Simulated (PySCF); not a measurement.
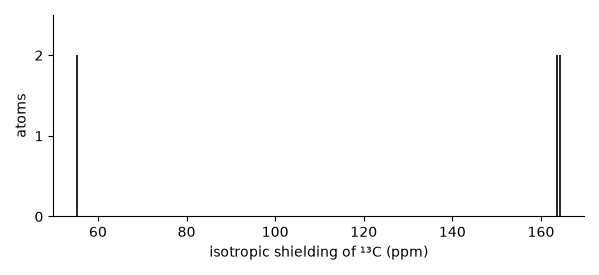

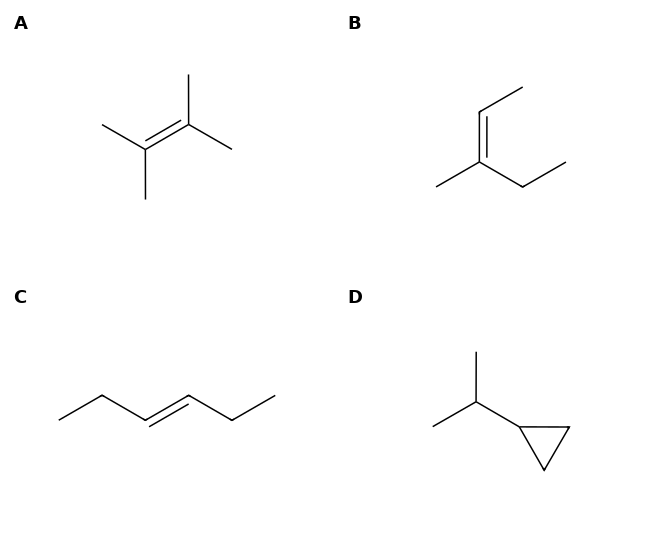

The sticks are computed shieldings of one of the molecules, for one fixed geometry (GFN2-xTB) with near-equal lines merged to their mean. Low shielding means a high chemical shift. Method: GIAO PBE0/pcSseg-1 NMR shielding, non-relativistic, gas phase (PySCF 2.14.0).

> Which molecule gives this pattern?

A, `CC(C)=C(C)C`. Its 6 C atoms give lines at 55.3 (2 atoms), 163.6 (2 atoms), 164.3 (2 atoms) ppm.

Run times: 4 timed runs behind this (PBE0/pcSseg-1 NMR shielding; inputs of 18 atoms) needed 14 to 37 s of wall time each, on one thread (processor not recorded).
